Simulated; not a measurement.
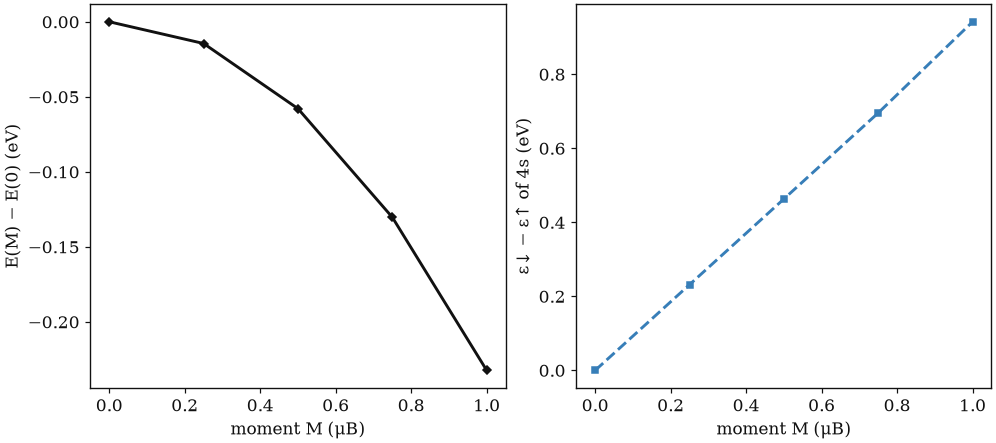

For Cu in [Ar] 3d10 4s1, the spin moment of the 4s shell is fixed at a series of values. All numbers are computed, not measured: non-relativistic Kohn-Sham, PBE, spin-polarised, spherical densities, point nucleus (the in-house radial solver). The plot shows the energy and the exchange splitting.

### What is the spin-polarisation energy, and which exchange integral follows?

The energy falls with the moment, to −0.232 eV at M = 1 μB, the largest moment run; with one electron or hole in the shell the exact energy would hardly depend on M, so most of the fall is the functional's fractional-spin error. A fit E = −I M²/4 gives an exchange integral I of about 0.93 eV, and the exchange splitting grows nearly in proportion to M, to 0.942 eV (0.94 eV per μB).

Cost: 5 timed runs behind this took 0.19 to 0.2 s of wall time each (median 0.19 s), on one thread (processor not recorded).
